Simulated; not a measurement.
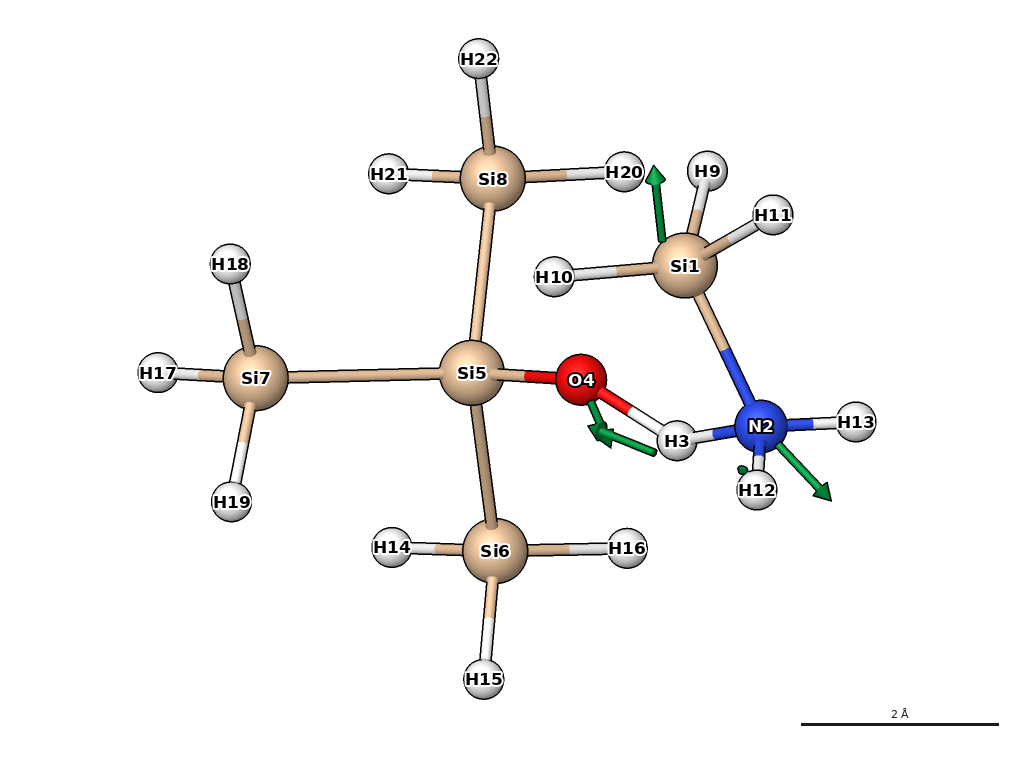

Arrows show the forces on the atoms, 2 Å of arrow for 1 eV/Å; forces under a tenth of the largest aren't drawn. Level of theory: PBE0-D4/def2-SVP.

### Along which bond is the force strongest?

Si1–N2, now 1.838 Å: the forces push its atoms apart, so a first step downhill lengthens it.

Cost: the PBE0-D4/def2-SVP run behind this (22 atoms in its input) took 4.1 min of wall time on one NVIDIA H100 GPU, with 4 threads of AMD EPYC 7R13. The host and GPU were shared, and the program was a development build.
